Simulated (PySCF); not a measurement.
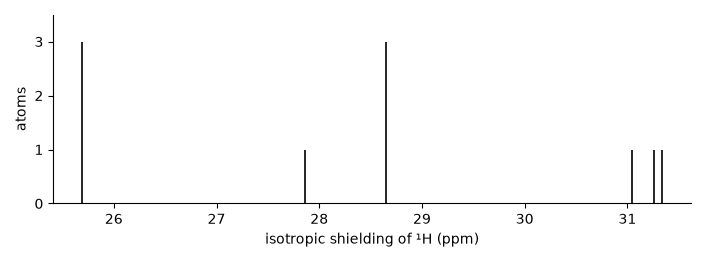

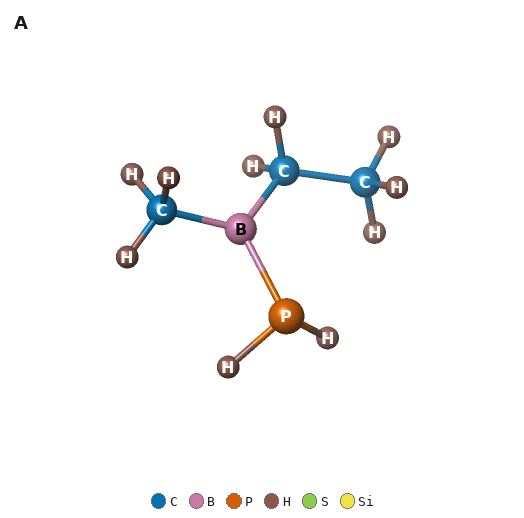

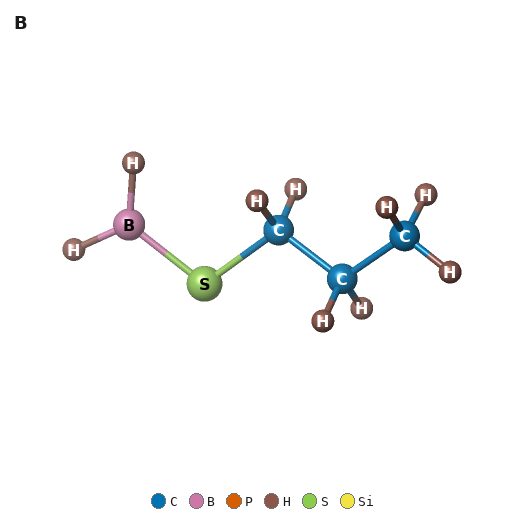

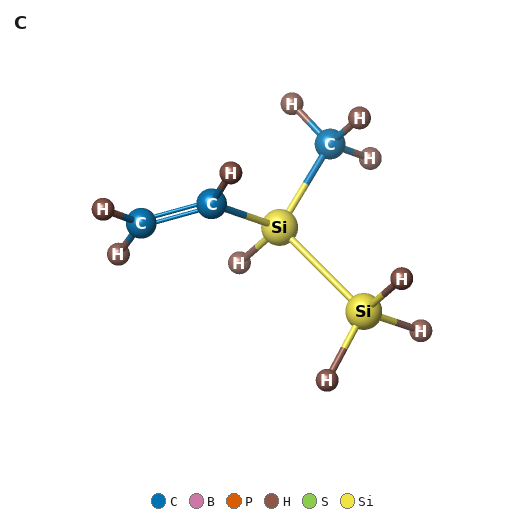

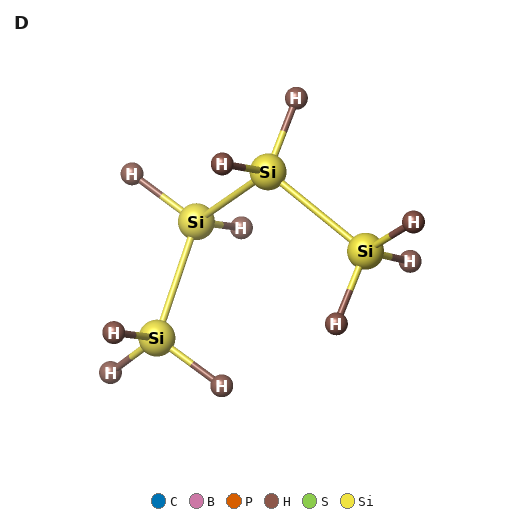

The sticks are computed shieldings of one of the molecules, for one fixed geometry (PBE0-D3(BJ)/def2-SVP) without averaging over rotations. Low shielding means a high chemical shift. Method: GIAO WP04/pcSseg-1 NMR shielding, non-relativistic, gas phase (PySCF 2.14.0).

> Which molecule gives this pattern?

C, `C=C[Si@@H](C)[SiH3]`. Its 10 H atoms give lines at 25.69 (3 atoms), 27.86, 28.65 (3 atoms), 31.05, 31.26, 31.33 ppm.

Cost: 4 timed runs behind this (WP04/pcSseg-1 NMR shielding; inputs of 14 to 15 atoms) took 11 to 14 s of wall time each, on one thread of Arm Neoverse V1 or Arm Neoverse V2. The hosts were shared with other jobs, which can slow a run.
